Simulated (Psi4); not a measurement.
# Run report: CH4FSi, property calculation

CH4FSi, multiplicity 2, computed with CASSCF/def2-SVP, ROHF (Psi4 1.11).

The geometry comes from this level: PBE0-D4/def2-TZVP.

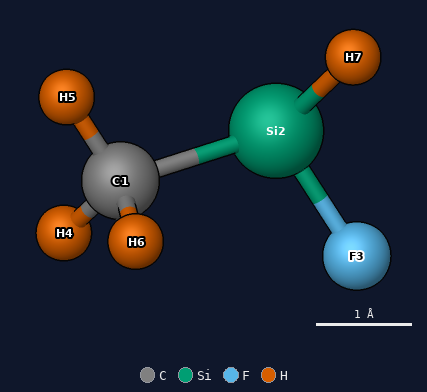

**Figure 1.** The structure as given in the input (ball-and-stick view, seen at an oblique angle; atoms are numbered from 1 in the order of the input). Bond lengths as drawn: C–H 1.09 Å, C–Si 1.86 Å, F–Si 1.61 Å and H–Si 1.49 Å.

**Key numbers**

- outcome: converged
- total energy: −428.432830 hartree
- SCF energy: −428.386957 hartree
- CASSCF energy: −428.432830 hartree
- correlation energy: −0.045873 hartree
- basis functions: 66
- hardware: 1 thread of Intel Xeon (Granite Rapids), 16 GiB of memory available, shared host
- wall time: 6.3 s
- peak memory: 0.21 GiB

The record of the run, not the program, notes: active space taken by orbital order; may be a local solution.

**Input file (input.inp)**
```
memory 1600 MB

molecule {
  0 2
  C     -0.653500     0.389500    -0.298000
  Si     0.917400    -0.594100    -0.104100
  F      0.640700    -1.812800     0.909600
  H     -1.444900    -0.207800    -0.754100
  H     -0.470200     1.260900    -0.931700
  H     -1.000700     0.738300     0.679600
  H      2.011300     0.226000     0.498700
  symmetry c1
}

set globals {
  reference rohf
  puream true
  scf_type df
  restricted_docc [13]
  active [7]
  mcscf_type df
  mcscf_maxiter 80
  mcscf_r_convergence 0.0001
  mcscf_e_convergence 1e-06
  nat_orbs true
  maxiter 150
}

result, w = energy('casscf/def2-SVP', return_wfn=True)
oeprop(w, 'DIPOLE', 'QUADRUPOLE', 'MULLIKEN_CHARGES', 'LOWDIN_CHARGES')
```

Command:
```bash
psi4 -n 1 input.inp input.out
```

**What the program printed**
```
Psi4 1.11 release

   => Loading Basis Set <=

    Name: DEF2-SVP
    Role: ORBITAL
    Keyword: BASIS

         ---------------------------------------------------------
                                   SCF
                             ROHF Reference
                        1 Threads,   1525 MiB Core
         ---------------------------------------------------------

  ==> Geometry <==

    Molecular point group: c1
    Full point group: C1

    Geometry (in Angstrom), charge = 0, multiplicity = 2:

       Center              X                  Y                   Z               Mass
    ------------   -----------------  -----------------  -----------------  -----------------
         C           -1.115113827748     1.093461015053    -0.461174546695    12.000000000000
         SI           0.455786172252     0.109861015053    -0.267274546695    27.976926534650
         F            0.179086172252    -1.108838984947     0.746425453305    18.998403162730
         H           -1.906513827748     0.496161015053    -0.917274546695     1.007825032230
         H           -0.931813827748     1.964861015053    -1.094874546695     1.007825032230
         H           -1.462313827748     1.442261015053     0.516425453305     1.007825032230
         H            1.549686172252     0.929961015053     0.335525453305     1.007825032230

  Running in c1 symmetry.

  Rotational constants: A =      0.75453  B =      0.22857  C =      0.18675 [cm^-1]
  Rotational constants: A =  22620.26884  B =   6852.29572  C =   5598.55578 [MHz]
  Nuclear repulsion =  106.882451970993884

  Charge       = 0
  Multiplicity = 2
  Electrons    = 33
  Nalpha       = 17
  Nbeta        = 16

  ==> Algorithm <==

  SCF Algorithm Type is DF.
  DIIS enabled.
  MOM disabled.
  Fractional occupation disabled.
  Guess Type is SAD.
  Energy threshold   = 1.00e-08
  Density threshold  = 1.00e-08
  Integral threshold = 1.00e-12

  ==> Primary Basis <==

  Basis Set: DEF2-SVP
    Blend: DEF2-SVP
    Number of shells: 32
    Number of basis functions: 66
    Number of Cartesian functions: 69
    Spherical Harmonics?: true
    Max angular momentum: 2

   => Loading Basis Set <=

    Name: (DEF2-SVP AUX)
    Role: JKFIT
    Keyword: DF_BASIS_SCF

  ==> Integral Setup <==

  DFHelper Memory: AOs need 0.013 GiB; user supplied 1.118 GiB.
  SCF_SUBTYPE=INCORE selected. In-core MEM_DF algorithm will be used.
  Using in-core AOs.

  ==> MemDFJK: Density-Fitted J/K Matrices <==

    J tasked:                   Yes
    K tasked:                   Yes
    wK tasked:                   No
    Memory [MiB]:              1144
    Algorithm:                 Core
    Schwarz Cutoff:           1E-12
    Mask sparsity (%):       0.2755
    Fitting Condition:        1E-10

   => Auxiliary Basis Set <=

  Basis Set: (DEF2-SVP AUX)
    Blend: DEF2-UNIVERSAL-JKFIT
    Number of shells: 112
    Number of basis functions: 352
    Number of Cartesian functions: 417
    Spherical Harmonics?: true
    Max angular momentum: 4

  Minimum eigenvalue in the overlap matrix is 1.2509253560E-02.
  Reciprocal condition number of the overlap matrix is 2.4079891779E-03.
    Using symmetric orthogonalization.

  ==> Pre-Iterations <==

  SCF Guess: Superposition of Atomic Densities via on-the-fly atomic UHF (no occupation information).

   -------------------------
    Irrep   Nso     Nmo
   -------------------------
     A         66      66
   -------------------------
    Total      66      66
   -------------------------

  ==> Iterations <==

                           Total Energy        Delta E     RMS |[F,P]|

   @DF-ROHF iter SAD:  -427.59069426198710   -4.27591e+02   0.00000e+00
   @DF-ROHF iter   1:  -428.29984714199725   -7.09153e-01   4.37012e-03 DIIS
   @DF-ROHF iter   2:  -428.36805445650896   -6.82073e-02   2.28377e-03 DIIS
   @DF-ROHF iter   3:  -428.38578248542956   -1.77280e-02   3.96136e-04 DIIS
   @DF-ROHF iter   4:  -428.38685809435913   -1.07561e-03   1.30308e-04 DIIS
   @DF-ROHF iter   5:  -428.38695228748543   -9.41931e-05   2.57209e-05 DIIS
   @DF-ROHF iter   6:  -428.38695688819359   -4.60071e-06   3.70130e-06 DIIS
   @DF-ROHF iter   7:  -428.38695706177953   -1.73586e-07   7.27317e-07 DIIS
   @DF-ROHF iter   8:  -428.38695706738611   -5.60658e-09   1.67978e-07 DIIS
   @DF-ROHF iter   9:  -428.38695706769374   -3.07637e-10   5.04062e-08 DIIS
   @DF-ROHF iter  10:  -428.38695706772535   -3.16049e-11   1.17435e-08 DIIS
   @DF-ROHF iter  11:  -428.38695706772694   -1.59162e-12   2.59513e-09 DIIS
  Energy and wave function converged.

  ==> Post-Iterations <==

    Orbital Energies [Eh]
    ---------------------

    Doubly Occupied:

       1A    -68.797463     2A    -26.264500     3A    -11.227816
       4A     -6.164028     5A     -4.274992     6A     -4.273401
       7A     -4.272706     8A     -1.545614     9A     -0.952541
      10A     -0.737245    11A     -0.656721    12A     -0.651593
      13A     -0.593347    14A     -0.570206    15A     -0.559543
      16A     -0.465305

    Singly Occupied:

      17A     -0.131305

    Virtual:

      18A      0.166702    19A      0.178343    20A      0.236756
      21A      0.245094    22A      0.253932    23A      0.290831
      24A      0.337652    25A      0.497922    26A      0.564759
      27A      0.578793    28A      0.589198    29A      0.642953
      30A      0.696546    31A      0.715768    32A      0.796083
      33A      0.807318    34A      0.832570    35A      0.874229
      36A      0.907673    37A      0.919149    38A      1.050534
      39A      1.113570    40A      1.144767    41A      1.470792
      42A      1.485538    43A      1.572873    44A      1.597433
      45A      1.608331    46A      1.791529    47A      1.813635
      48A      1.854464    49A      2.014219    50A      2.020887
      51A      2.046497    52A      2.119687    53A      2.253579
      54A      2.264522    55A      2.380962    56A      2.553129
      57A      2.741092    58A      2.748074    59A      3.029572
      60A      3.258151    61A      3.262894    62A      3.470613
      63A      3.475340    64A      3.552139    65A      3.568601
      66A      3.945948

    Final Occupation by Irrep:
              A
    DOCC [    16 ]
    SOCC [     1 ]
    NA   [    17 ]
    NB   [    16 ]

  @DF-ROHF Final Energy:  -428.38695706772694

   => Energetics <=

    Nuclear Repulsion Energy =            106.8824519709938841
    One-Electron Energy =                -806.1771958379081298
    Two-Electron Energy =                 270.9077867991873063
    Total Energy =                       -428.3869570677269394

Computation Completed

Properties will be evaluated at   0.000000,   0.000000,   0.000000 [a0]

Properties computed using the SCF density matrix

 Multipole Moments:

 ------------------------------------------------------------------------------------
     Multipole            Electronic (a.u.)      Nuclear  (a.u.)        Total (a.u.)
 ------------------------------------------------------------------------------------

 L = 1.  Multiply by 2.5417464519 to convert [e a0] to [Debye]
 Dipole X            :          2.5798957           -2.7379416           -0.1580460
 Dipole Y            :         -5.0016580            5.5794419            0.5777839
 Dipole Z            :          1.3121580           -1.7976210           -0.4854629
 Magnitude           :                                                    0.7710299

 ------------------------------------------------------------------------------------

	total time  =          1 seconds =       0.02 minutes
  Constructing Basis Sets for MCSCF...

   => Loading Basis Set <=

    Name: (DEF2-SVP AUX)
    Role: JKFIT
    Keyword: DF_BASIS_SCF

         ---------------------------------------------------------
                Multi-Configurational Self-Consistent Field
                            (a 'D E T C I' module)

         ---------------------------------------------------------

Warning: iopen=0,opentype!=closed. Making iopen=1

   ==> Parameters <==

    EX LEVEL       =        7      H0 BLOCKSIZE  =     1000
    VAL EX LEVEL   =        0      H0 GUESS SIZE =     1000
    H0COUPLINGSIZE =        0      H0 COUPLING   =       NO
    MAXITER        =       12      NUM PRINT     =       20
    NUM ROOTS      =        1      ICORE         =        1
    PRINT LVL      =        1      FCI           =      YES
    R CONV         = 1.00e-07      MIXED         =      YES
    E CONV         = 1.00e-06      MIXED4        =      YES
    R4S            =       NO      REPL OTF      =       NO
    DIAG METHOD    =      SEM      FOLLOW ROOT   =        0
    PRECONDITIONER = DAVIDSON      UPDATE        = DAVIDSON
    S              =   0.5000      Ms0           =       NO
    GUESS VECTOR   =  H0BLOCK      OPENTYPE      = HIGHSPIN
    COLLAPSE SIZE  =        1      HD AVG        = EVANGELISTI
    MAX NUM VECS   =       13      REF SYM       =     AUTO
    IOPEN        =      YES

    EX ALLOW       =  1  1  1  1  1  1  1
    STATE AVERAGE  =  0(1.00)

   ==> CI Orbital and Space information <==

   ------------------------------------
               Space    Total     A
   ------------------------------------
                 Nso       66    66
                 Nmo       66    66
               Ndocc       16    16
               Nsocc        1     1
   ------------------------------------
               MCSCF Spaces
   ------------------------------------
         Frozen DOCC        0     0
     Restricted DOCC       13    13
              Active        7     7
     Restricted UOCC       46    46
         Frozen UOCC        0     0
   ------------------------------------

   ==> Setting up CI strings <==

    There are 35 alpha and 35 beta strings
    The CI space requires 1225 (1.22E+03) determinants and 1 blocks

   ==> Setting up DF-MCSCF integrals <==

  DFHelper Memory: AOs need 0.013 GiB; user supplied 1.192 GiB.
  SCF_SUBTYPE=INCORE selected. In-core MEM_DF algorithm will be used.
  Using in-core AOs.

  ==> MemDFJK: Density-Fitted J/K Matrices <==

    J tasked:                   Yes
    K tasked:                   Yes
    wK tasked:                   No
    Memory [MiB]:              1220
    Algorithm:                 Core
    Schwarz Cutoff:           1E-12
    Mask sparsity (%):       0.2755
    Fitting Condition:        1E-10

   => Auxiliary Basis Set <=

  Basis Set: (DEF2-SVP AUX)
    Blend: DEF2-UNIVERSAL-JKFIT
    Number of shells: 112
    Number of basis functions: 352
    Number of Cartesian functions: 417
    Spherical Harmonics?: true
    Max angular momentum: 4

  DFHelper Memory: AOs need 0.013 GiB; user supplied 1.192 GiB.
  SCF_SUBTYPE=INCORE selected. In-core MEM_DF algorithm will be used.
  Using in-core AOs.

   ==> Starting DF-MCSCF iterations <==

           Iter         Total Energy       Delta E   Orb RMS    CI RMS  NCI NORB
   @DF-MCSCF  1:   -428.389006951676   -2.0499e-03  2.96e-04  2.72e-07    5    1  Initial CI
   @DF-MCSCF  2:   -428.399212047297   -1.0205e-02  1.11e-03  1.15e-07    9    1  TS
   @DF-MCSCF  3:   -428.410578902859   -1.1367e-02  1.12e-03  5.45e-07    9    1  TS
   @DF-MCSCF  4:   -428.419190322166   -8.6114e-03  1.04e-03  8.36e-07    9    1  TS, DIIS
   @DF-MCSCF  5:   -428.424605089524   -5.4148e-03  7.50e-04  7.80e-07    9    1  TS, DIIS
   @DF-MCSCF  6:   -428.428103508285   -3.4984e-03  5.11e-04  6.96e-07    9    1  TS, DIIS
   @DF-MCSCF  7:   -428.429380289343   -1.2768e-03  4.15e-04  4.20e-07    9    1  TS, DIIS
   @DF-MCSCF  8:   -428.430202302014   -8.2201e-04  3.81e-04  2.75e-07    9    1  TS, DIIS
   @DF-MCSCF  9:   -428.431164704691   -9.6240e-04  3.50e-04  2.80e-07    9    1  TS, DIIS
   @DF-MCSCF 10:   -428.432487127397   -1.3224e-03  2.66e-04  2.20e-07   10    1  TS, DIIS
   @DF-MCSCF 11:   -428.432650819303   -1.6369e-04  1.79e-04  1.39e-07    9    1  TS, DIIS
   @DF-MCSCF 12:   -428.432779590406   -1.2877e-04  1.25e-04  1.70e-07    9    1  TS, DIIS
   @DF-MCSCF 13:   -428.432808226779   -2.8636e-05  5.54e-05  5.75e-08    9    1  TS, DIIS
   @DF-MCSCF 14:   -428.432825263794   -1.7037e-05  2.90e-05  2.50e-08   10    1  TS, DIIS
   @DF-MCSCF 15:   -428.432827798486   -2.5347e-06  1.92e-05  2.24e-08    9    1  TS, DIIS
   @DF-MCSCF 16:   -428.432828994645   -1.1962e-06  1.12e-05  1.51e-08    9    1  TS, DIIS
   @DF-MCSCF 17:   -428.432829719578   -7.2493e-07  6.62e-06  9.53e-09    9    1  TS, DIIS

          @DF-MCSCF has converged!

   @DF-MCSCF Final Energy: -428.432829719578081

   Computing CI Natural Orbitals

   ==> Starting CI iterations <==

    H0 Block Eigenvalue = -428.43233281

    Simultaneous Expansion Method (Block Davidson Method)
    Using 1 initial trial vectors

     Iter   Root       Total Energy       Delta E      C RMS

   @CI  0:     0   -428.432332812816   -1.0822E+01   4.1144E-02
   @CI  1:     0   -428.432818122374   -4.8531E-04   5.5947E-03
   @CI  2:     0   -428.432828665708   -1.0543E-05   1.7247E-03
   @CI  3:     0   -428.432829668185   -1.0025E-06   3.1988E-04
   @CI  4:     0   -428.432829713565   -4.5380E-08   9.5366E-05 c

   ==> Energetics <==

    SCF energy =         -428.386957067726939
    Total MCSCF energy = -428.432829719578081

   ==> MCSCF root 0 information <==

    MCSCF Root 0 energy =  -428.432829713564729

   Active Space Natural occupation numbers:

         A   1.986144         A   1.981285         A   1.978280
         A   1.001026         A   0.020390         A   0.018667
         A   0.014208

   The 20 most important determinants:

    *   1    0.986067  (    0,    0)  14AX 15AX 16AX 17AA
    *   2    0.084415  (    7,   11)  14AX 16AX 17AA 19AX
    *   3    0.056517  (    2,    4)  14AX 15AX 17AA 18AX
    *   4    0.041623  (   16,   20)  14AX 15AX 17AA 20AX
    *   5    0.040338  (    4,    6)  15AX 16AX 17AA 18AX
    *   6    0.035400  (    4,   20)  14AB 15AX 16AA 17AA 18AA 20AB
    *   7    0.035086  (   16,    6)  14AA 15AX 16AB 17AA 18AB 20AA
    *   8    0.031928  (   18,    4)  14AB 15AX 16AA 17AA 18AB 20AA
    *   9    0.031650  (    2,    1)  14AX 15AX 17AX 18AA
    *  10    0.031184  (    2,   22)  14AA 15AX 16AB 17AA 18AA 20AB
    *  11    0.027690  (   18,   22)  15AX 16AX 17AA 20AX
    *  12    0.024707  (   16,    3)  14AA 15AX 16AB 17AX 20AA
    *  13    0.020741  (   15,    4)  14AX 15AX 16AA 18AB 20AA
    *  14    0.018052  (    1,    6)  14AA 15AX 16AX 18AX
    *  15    0.017242  (   18,    1)  14AB 15AX 16AA 17AX 20AA
    *  16    0.015346  (    1,   20)  14AX 15AX 16AA 18AA 20AB
    *  17   -0.014712  (   16,   11)  14AX 15AA 16AB 17AA 19AB 20AA
    *  18   -0.014676  (    7,   20)  14AX 15AB 16AA 17AA 19AA 20AB
    *  19   -0.013547  (    4,   11)  14AB 15AA 16AX 17AA 18AA 19AB
    *  20   -0.013368  (    7,    6)  14AA 15AB 16AX 17AA 18AB 19AA

Properties will be evaluated at   0.000000,   0.000000,   0.000000 [a0]

Properties computed using the CASSCF density matrix

 Multipole Moments:

 ------------------------------------------------------------------------------------
     Multipole            Electronic (a.u.)      Nuclear  (a.u.)        Total (a.u.)
 ------------------------------------------------------------------------------------

 L = 1.  Multiply by 2.5417464519 to convert [e a0] to [Debye]
 Dipole X            :          2.5858384           -2.7379416           -0.1521032
 Dipole Y            :         -4.9821720            5.5794419            0.5972699
 Dipole Z            :          1.3366470           -1.7976210           -0.4609739
 Magnitude           :                                                    0.7696516

 ------------------------------------------------------------------------------------

Properties will be evaluated at   0.000000,   0.000000,   0.000000 [a0]
OEProp: No title given, name of density matrix used for the following properties is 'T'

 Multipole Moments:

 ------------------------------------------------------------------------------------
     Multipole            Electronic (a.u.)      Nuclear  (a.u.)        Total (a.u.)
 ------------------------------------------------------------------------------------

 L = 1.  Multiply by 2.5417464519 to convert [e a0] to [Debye]
 Dipole X            :          2.5858384           -2.7379416           -0.1521032
 Dipole Y            :         -4.9821720            5.5794419            0.5972699
 Dipole Z            :          1.3366470           -1.7976210           -0.4609739
 Magnitude           :                                                    0.7696516

 L = 2.  Multiply by 1.3450342976 to convert [e a0^2] to [Debye ang]
 Quadrupole XX       :        -89.3383630           70.3530313          -18.9853317
 Quadrupole XY       :         42.2133630          -42.3060112           -0.0926482
 Quadrupole XZ       :        -18.4015475           18.2730006           -0.1285469
 Quadrupole YY       :       -111.0248722           90.9208393          -20.1040330
 Quadrupole YZ       :         45.2592024          -44.4071844            0.8520180
 Quadrupole ZZ       :        -54.1719024           34.6749159          -19.4969864
 Traceless XX        :         -4.4933171            5.0367691            0.5434520
 Traceless YY        :        -26.1798264           25.6045771           -0.5752493
 Traceless ZZ        :         30.6731435          -30.6413462            0.0317973

 ------------------------------------------------------------------------------------
  Mulliken Charges: (a.u.)
   Center  Symbol    Alpha    Beta     Spin     Total
       1     C     3.19112  3.16775  0.02337 -0.35887
       2    SI     7.06213  6.15040  0.91174  0.78747
       3     F     4.75249  4.73279  0.01970 -0.48528
       4     H     0.46351  0.46451 -0.00100  0.07198
       5     H     0.47239  0.47433 -0.00194  0.05328
       6     H     0.46772  0.45825  0.00947  0.07404
       7     H     0.59065  0.55198  0.03867 -0.14262

   Total alpha = 17.00000, Total beta = 16.00000, Total charge =  0.00000

  Lowdin Charges: (a.u.)
   Center  Symbol    Alpha    Beta     Spin     Total
       1     C     3.14357  3.10877  0.03479 -0.25234
       2    SI     7.15475  6.27231  0.88244  0.57294
       3     F     4.66006  4.62908  0.03098 -0.28915
       4     H     0.48503  0.48216  0.00287  0.03281
       5     H     0.48551  0.48511  0.00040  0.02938
       6     H     0.48909  0.47642  0.01267  0.03449
       7     H     0.58199  0.54614  0.03585 -0.12813

  Total alpha = 17.00000, Total beta = 16.00000, Total charge = -0.00000

    Psi4 run time: 0:00:05.33
```
